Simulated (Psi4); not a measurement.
## Single-point calculation of C4H6S

The run: single-point calculation of C4H6S, SMILES C1=CSCC1. Method and program: PBE/cc-pVDZ, RKS (Psi4 1.11).

The geometry comes from this level: PBE0-D4/def2-TZVP.

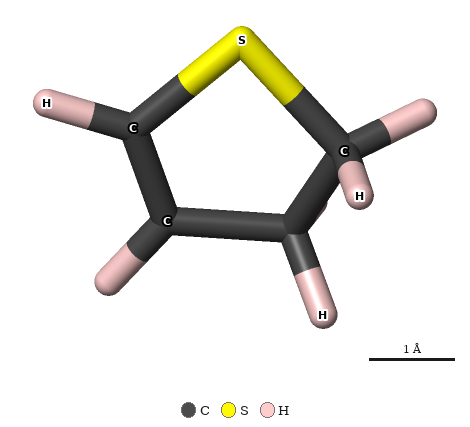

*The structure (stick view, seen at a tilt).*

Bond lengths as drawn: C–C 1.33 to 1.53 Å, C–H 1.08 to 1.10 Å and C–S 1.75 to 1.82 Å.

### The input (c4h6s.py)
```python
import psi4

psi4.set_memory(1600000000)
psi4.set_num_threads(1)
psi4.set_output_file('output.dat', False)

mol = psi4.geometry("""
0 1
C      0.280500     1.058200    -0.374100
C      1.266700     0.759000     0.465700
S      1.220700    -0.865500     1.112000
C     -0.478300    -1.076400     0.485100
C     -0.649000    -0.083500    -0.663200
H      0.197200     2.015800    -0.873100
H      2.082600     1.409500     0.751800
H     -0.623300    -2.113100     0.183800
H     -1.164400    -0.846900     1.303500
H     -0.374400    -0.543900    -1.622300
H     -1.692700     0.229900    -0.748800
symmetry c1
""")

psi4.set_options({
    'basis': 'cc-pVDZ',
    'scf_type': 'df',
    'soscf': True,
})

energy_value, wavefunction = psi4.energy("pbe", molecule=mol, return_wfn=True)
print('E =', round(energy_value, 9))
```

Launched with:
```bash
python c4h6s.py
```

### The program's output
```
Psi4 1.11 release

   => Loading Basis Set <=

    Name: CC-PVDZ
    Role: ORBITAL
    Keyword: BASIS

         ---------------------------------------------------------
                                   SCF
                              RKS Reference
                        1 Threads,   1525 MiB Core
         ---------------------------------------------------------

  ==> Geometry <==

    Molecular point group: c1
    Full point group: C1

    Geometry (in Angstrom), charge = 0, multiplicity = 1:

       Center              X                  Y                   Z               Mass
    ------------   -----------------  -----------------  -----------------  -----------------
         C           -0.213341736181     1.286425610591    -0.763571743265    12.000000000000
         C            0.772858263819     0.987225610591     0.076228256735    12.000000000000
         S            0.726858263819    -0.637274389409     0.722528256735    31.972071174400
         C           -0.972141736181    -0.848174389409     0.095628256735    12.000000000000
         C           -1.142841736181     0.144725610591    -1.052671743265    12.000000000000
         H           -0.296641736181     2.244025610591    -1.262571743265     1.007825032230
         H            1.588758263819     1.637725610591     0.362328256735     1.007825032230
         H           -1.117141736181    -1.884874389409    -0.205671743265     1.007825032230
         H           -1.658241736181    -0.618674389409     0.914028256735     1.007825032230
         H           -0.868241736181    -0.315674389409    -2.011771743265     1.007825032230
         H           -2.186541736181     0.458125610591    -1.138271743265     1.007825032230

  Running in c1 symmetry.

  Rotational constants: A =      0.23168  B =      0.15841  C =      0.09925 [cm^-1]
  Rotational constants: A =   6945.48987  B =   4749.13814  C =   2975.57141 [MHz]
  Nuclear repulsion =  218.161995706554393

  Charge       = 0
  Multiplicity = 1
  Electrons    = 46
  Nalpha       = 23
  Nbeta        = 23

  ==> Algorithm <==

  SCF Algorithm Type is DF.
  DIIS enabled.
  MOM disabled.
  Fractional occupation disabled.
  Guess Type is SAD.
  Energy threshold   = 1.00e-06
  Density threshold  = 1.00e-06
  Integral threshold = 1.00e-12

  ==> Primary Basis <==

  Basis Set: CC-PVDZ
    Blend: CC-PVDZ
    Number of shells: 50
    Number of basis functions: 104
    Number of Cartesian functions: 109
    Spherical Harmonics?: true
    Max angular momentum: 2

  ==> DFT Potential <==

   => LibXC <=

    Version 7.1.2

   => Composite Functional: PBE <=

    PBE GGA Exchange-Correlation Functional

    Deriv               =              1
    GGA                 =           TRUE
    Meta                =          FALSE

    Exchange Hybrid     =          FALSE
    MP2 Hybrid          =          FALSE

   => Exchange Functionals <=

    1.0000     XC_GGA_X_PBE

   => Correlation Functionals <=

    1.0000     XC_GGA_C_PBE

   => LibXC Density Thresholds  <==

    XC_GGA_C_PBE:  1.00E-12
    XC_GGA_X_PBE:  1.00E-15

   => Molecular Quadrature <=

    Radial Scheme          =       TREUTLER
    Pruning Scheme         =           NONE
    Nuclear Scheme         =       TREUTLER

    Blocking Scheme        =         OCTREE
    BS radius alpha        =              1
    Pruning alpha          =              1
    Radial Points          =             75
    Spherical Points       =            302
    Total Points           =         232621
    Total Blocks           =           1781
    Max Points             =            256
    Max Functions          =            104
    Weights Tolerance      =       1.00E-15

   => Loading Basis Set <=

    Name: (CC-PVDZ AUX)
    Role: JKFIT
    Keyword: DF_BASIS_SCF

  ==> Integral Setup <==

  DFHelper Memory: AOs need 0.047 GiB; user supplied 0.470 GiB.
  SCF_SUBTYPE=INCORE selected. In-core MEM_DF algorithm will be used.
  Using in-core AOs.

  ==> MemDFJK: Density-Fitted J/K Matrices <==

    J tasked:                   Yes
    K tasked:                    No
    wK tasked:                   No
    Memory [MiB]:               480
    Algorithm:                 Core
    Schwarz Cutoff:           1E-12
    Mask sparsity (%):       0.0000
    Fitting Condition:        1E-10

   => Auxiliary Basis Set <=

  Basis Set: (CC-PVDZ AUX)
    Blend: CC-PVDZ-JKFIT
    Number of shells: 186
    Number of basis functions: 530
    Number of Cartesian functions: 604
    Spherical Harmonics?: true
    Max angular momentum: 3

  Cached 100.0% of DFT collocation blocks in 0.648 [GiB].

  Minimum eigenvalue in the overlap matrix is 1.9712272265E-03.
  Reciprocal condition number of the overlap matrix is 3.3218402667E-04.
    Using symmetric orthogonalization.

  ==> Pre-Iterations <==

  SCF Guess: Superposition of Atomic Densities via on-the-fly atomic UHF (no occupation information).

   -------------------------
    Irrep   Nso     Nmo
   -------------------------
     A        104     104
   -------------------------
    Total     104     104
   -------------------------

  ==> Iterations <==

                           Total Energy        Delta E     RMS |[F,P]|

   @DF-RKS iter SAD:  -553.61827629344214   -5.53618e+02   0.00000e+00
   @DF-RKS iter   1:  -553.22146135042601    3.96815e-01   9.87773e-03 DIIS/ADIIS
   @DF-RKS iter   2:  -551.70414777314386    1.51731e+00   1.79779e-02 DIIS/ADIIS
   @DF-RKS iter   3:  -553.80194440653145   -2.09780e+00   2.03203e-03 DIIS/ADIIS
   @DF-RKS iter   4:  -553.77657335033746    2.53711e-02   2.88592e-03 SOKS, nmicro=5
   @DF-RKS iter   5:  -553.82870995671010   -5.21366e-02   2.41065e-04 SOKS, nmicro=5
   @DF-RKS iter   6:  -553.82953340958284   -8.23453e-04   8.26095e-06 SOKS, nmicro=5
   @DF-RKS iter   7:  -553.82953399695532   -5.87372e-07   3.16001e-07 SOKS, nmicro=conv
  Energy and wave function converged.

  ==> Post-Iterations <==

   Electrons on quadrature grid:
      Ntotal   =   45.9999687281 ; deviation = -3.127e-05

    Orbital Energies [Eh]
    ---------------------

    Doubly Occupied:

       1A    -88.057783     2A     -9.924752     3A     -9.914188
       4A     -9.907460     5A     -9.891664     6A     -7.670464
       7A     -5.694067     8A     -5.689713     9A     -5.682413
      10A     -0.783211    11A     -0.661684    12A     -0.656003
      13A     -0.528551    14A     -0.487367    15A     -0.443233
      16A     -0.421150    17A     -0.343673    18A     -0.337180
      19A     -0.334863    20A     -0.316485    21A     -0.285817
      22A     -0.266048    23A     -0.169271

    Virtual:

      24A     -0.017691    25A      0.007812    26A      0.042588
      27A      0.071761    28A      0.075110    29A      0.077456
      30A      0.100407    31A      0.119183    32A      0.139074
      33A      0.174531    34A      0.221668    35A      0.311508
      36A      0.360177    37A      0.365789    38A      0.392634
      39A      0.416190    40A      0.422387    41A      0.430712
      42A      0.444628    43A      0.462675    44A      0.469014
      45A      0.501081    46A      0.515470    47A      0.530137
      48A      0.561274    49A      0.568632    50A      0.587897
      51A      0.600402    52A      0.605054    53A      0.611603
      54A      0.635016    55A      0.652263    56A      0.675426
      57A      0.696747    58A      0.752788    59A      0.787097
      60A      0.858358    61A      0.896166    62A      0.935994
      63A      0.952400    64A      0.972292    65A      0.996055
      66A      1.063918    67A      1.129433    68A      1.151312
      69A      1.218506    70A      1.269285    71A      1.300894
      72A      1.356258    73A      1.432623    74A      1.455618
      75A      1.497021    76A      1.499771    77A      1.544008
      78A      1.565524    79A      1.583488    80A      1.586850
      81A      1.616989    82A      1.638485    83A      1.667702
      84A      1.685933    85A      1.695853    86A      1.735731
      87A      1.744994    88A      1.829852    89A      1.854035
      90A      1.889492    91A      1.943006    92A      1.987306
      93A      2.031888    94A      2.047359    95A      2.084091
      96A      2.184855    97A      2.229749    98A      2.348433
      99A      2.379662   100A      2.396257   101A      2.450001
     102A      2.486056   103A      2.568061   104A      2.867589

    Final Occupation by Irrep:
              A
    DOCC [    23 ]
    NA   [    23 ]
    NB   [    23 ]

  @DF-RKS Final Energy:  -553.82953399695532

   => Energetics <=

    Nuclear Repulsion Energy =            218.1619957065543929
    One-Electron Energy =               -1192.0002711612487474
    Two-Electron Energy =                 469.2911465526802317
    DFT Exchange-Correlation Energy =     -49.2824050949412182
    Empirical Dispersion Energy =           0.0000000000000000
    VV10 Nonlocal Energy =                  0.0000000000000000
    Total Energy =                       -553.8295339969553197

Computation Completed

Properties will be evaluated at   0.000000,   0.000000,   0.000000 [a0]

Properties computed using the SCF density matrix

 Multipole Moments:

 ------------------------------------------------------------------------------------
     Multipole            Electronic (a.u.)      Nuclear  (a.u.)        Total (a.u.)
 ------------------------------------------------------------------------------------

 L = 1.  Multiply by 2.5417464519 to convert [e a0] to [Debye]
 Dipole X            :          3.7791090           -4.2351028           -0.4559938
 Dipole Y            :         -1.2595652            1.4087494            0.1491842
 Dipole Z            :          2.8131752           -3.1138911           -0.3007159
 Magnitude           :                                                    0.5662299

 ------------------------------------------------------------------------------------

	total time  =         37 seconds =       0.62 minutes
```

### Standard output
```
E = -553.829533997
```

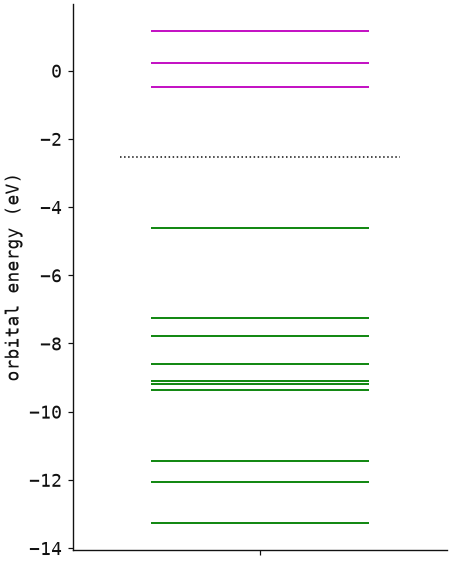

*Orbital energies near the frontier; the dotted line parts filled from empty levels, and levels within 0.02 eV of each other stand side by side.*

Highest filled −4.61 eV, lowest empty −0.48 eV, 4.13 eV apart.

### Key numbers

- outcome: converged
- total energy: −553.829534 hartree
- basis functions: 104
- HOMO: −4.61 eV
- LUMO: −0.48 eV
- dipole moment: 1.44 D
- hardware: 1 thread of Intel Xeon @ 2.50GHz (Skylake/Cascade Lake), 16 GiB of memory available, shared host
- wall time: 39 s
- peak memory: 0.96 GiB
